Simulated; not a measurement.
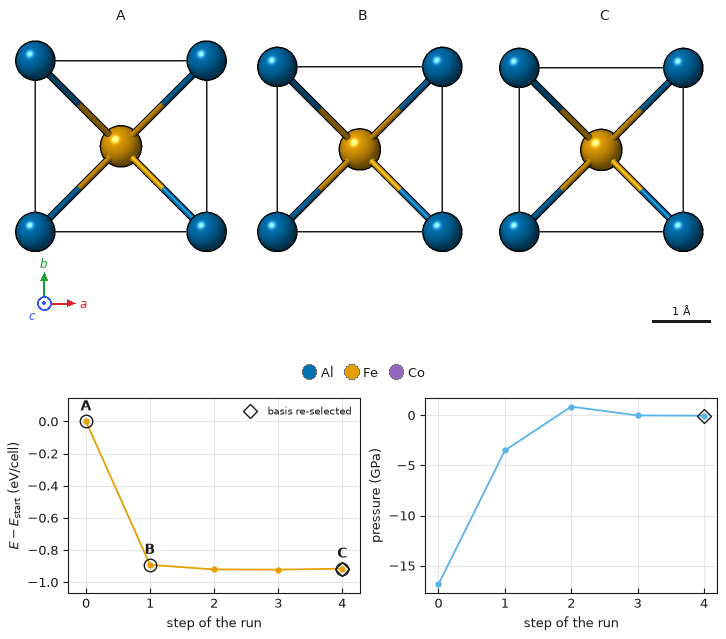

Frames of a relaxation of a crystal of Al₅Fe₃Co₂ (a generated structure, set up in P4/mmm) (coarse preliminary run), marked on the history of the run. A ball-and-stick model of the cell of the calculation, seen along the c axis.

Computed with an electronic-structure code, DFT PBE, scalar-relativistic, plane waves, PAW. Set-up: plane-wave cutoff 420 eV; k-point mesh 6 × 6 × 2; occupations gaussian; smearing width 0.1 eV; collinear spin; cell and atoms relaxed; force threshold 0.04 eV/Å; at most 70 steps.

### Describe the path.

Over 3 accepted moves (4 points after the start) the energy falls by 0.916 eV per cell of the calculation. Largest force component: 0.08 eV/Å at the start, 0.0066 eV/Å at the end. Pressure: −16.86 GPa at the start and −0.05 GPa at the end. The SCF was repeated once at an unchanged geometry on a basis and grid sized afresh for the cell, which shifted the energy by 5.9 meV per cell of the calculation at most. The largest moves relative to the cell, 0.012 Å, are those of Al atoms. Largest moves by element: Al 0.012 Å, Fe 0.003 Å, Co 0.002 Å. The volume changes by −11.6 %, with a = b 2.985 → 2.858 Å (−4.2 %), c 14.926 → 14.385 Å (−3.6 %). Among the contacts that change: Al–Fe 2.585 → 2.474 Å, Al–Co 2.585 → 2.485 Å. The space group stays P4/mmm (No. 123). From step 0 to 1: volume −9.8 %, energy −0.892 eV per cell of the calculation. From step 1 to 4: volume −2.0 %, energy −23.7 meV per cell of the calculation.

Run time: the PBE cell relaxation behind this (10 atoms in its input) took 67 s on 4 threads of Intel Xeon Platinum 8259CL (Skylake/Cascade Lake), with a peak memory of 0.81 GiB. Launch command: `dft run input.yaml --threads 4 --pin off --max-ram 8192MiB --backend cpu --events-out ev --progress --plain --runs-dir out`. The host was shared with other jobs. The program was a development build.
